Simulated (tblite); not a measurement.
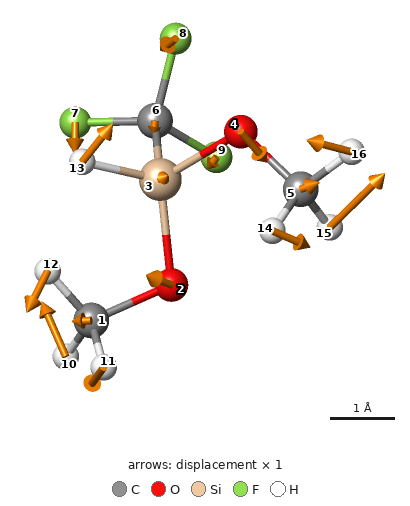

This is a relaxation of C$_{3}$H$_{7}$F$_{3}$O$_{2}$Si. The starting structure is drawn; orange arrows show the displacements, at their true length. The two geometries are superimposed by the best rigid fit.

Style: ball-and-stick. Shown from a free direction.

The calculation used GFN2-xTB geometry optimisation, gas phase in tblite. 

Question: Atoms of which element are displaced furthest, and by how much?

Answer: Hydrogen: up to 1.38 Å, against 0.80 Å for oxygen.

Question: Describe the change and its energy.

Answer: The energy falls by 33.0 kcal/mol in 198 geometry steps. H15 moves most after the best rigid fit: 1.38 Å. Largest moves by element: H 1.38 Å, O 0.80 Å, F 0.52 Å, C 0.35 Å, Si 0.23 Å. Near-neighbour distances that change, for instance: Si3–O4 1.714 → 1.597 Å, Si3–C6 1.867 → 1.942 Å, O2–Si3 1.682 → 1.610 Å, C6–F9 1.386 → 1.344 Å. Bond angles that change, for instance: C1–O2–Si3 106.1° → 132.9°, Si3–O4–C5 112.9° → 131.1°, Si3–C6–F9 105.6° → 114.6°. Among other motions, groups turn about O4–C5 by about 115°, C1–O2 by about 70°, Si3–O4 by about 55°. The run took 1.1 s on 1 thread of Arm Neoverse V2, on a shared host.
